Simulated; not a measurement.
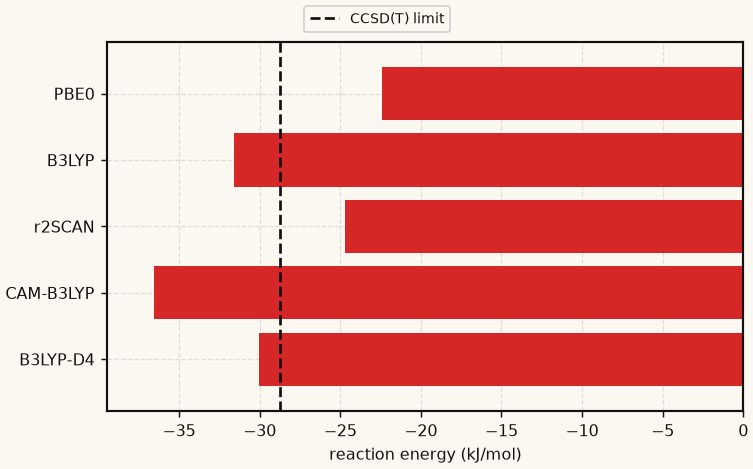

Electronic reaction energy of CH₃BClFS (CSB(F)Cl) + CHF₃O (OC(F)(F)F) → CBClF₄O (FB(Cl)OC(F)(F)F) + CH₄S (CS) (SMILES in brackets) at several levels (functionals in def2-TZVPP unless a basis is named), isolated molecules at PBE0-D4 triple-zeta geometries, minima by their frequencies, no zero-point or thermal terms. The line is frozen-core CCSD(T) at the basis limit (MP2 extrapolated from triple and quadruple zeta, plus CCSD(T) less MP2 in a smaller set). No dispersion term is added to PBE0, B3LYP, r2SCAN and CAM-B3LYP.

What do zero-point energy and temperature add?

Zero-point change −5.7 kJ/mol; at 298.15 K and 1 bar the CCSD(T) limit plus thermal terms gives an enthalpy of reaction of −34.3 and a free energy of −31.4 kJ/mol (harmonic PBE0-D4 modes, ideal gas).

Give the values.

| level | kJ/mol | less CCSD(T) limit |
| --- | --- | --- |
| PBE0 | −22.4 | 6.3 |
| B3LYP | −31.6 | −2.8 |
| r2SCAN | −24.7 | 4.1 |
| CAM-B3LYP | −36.5 | −7.8 |
| B3LYP-D4 | −30.0 | −1.3 |
| CCSD(T) limit | −28.7 | 0.0 |

Note: one conformer of each flexible molecule.
